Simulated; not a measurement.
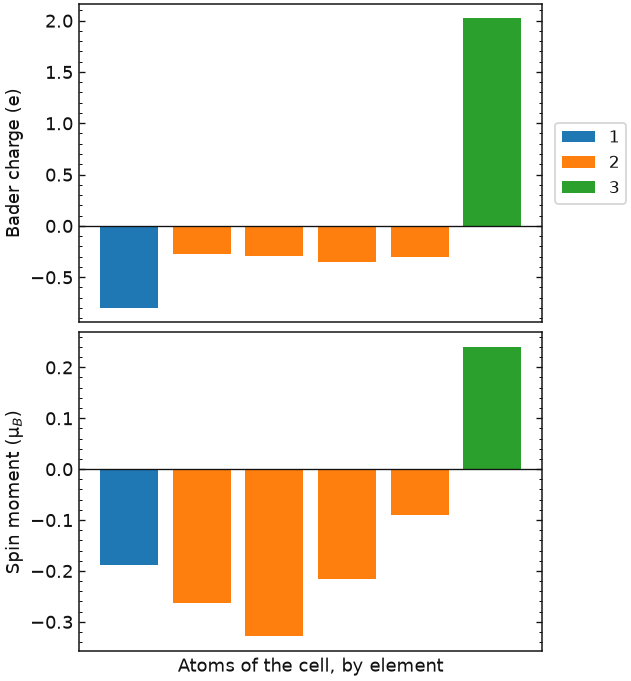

Bader charges of the atoms (positive: electrons lost), with their spin moments below.

Calculation on VCl4O, space group P1, 6 atoms in the cell, a cell with substituted atoms.

DFT with PBE, PAW plane waves, U = 3.08 eV, J = 0.77 eV on V d, spin-polarised, 5×3×3 k mesh, 420 eV cutoff, Fermi-Dirac smearing of 0.1 eV.

### Which number is which element?

1 is O; 2 is Cl; 3 is V. The Bader charges are V +2.02 e, Cl from −0.35 to −0.27 e and O −0.80 e.

The structure was built from a prototype or by substitution, so it need not be a known phase. The atoms aren't at rest in this cell (largest force 3.8 eV/Å), so the relaxed material can differ.

The run behind this (6 atoms in its input) needed 1.8 min of wall time on one thread (processor not recorded). The program was a development build.
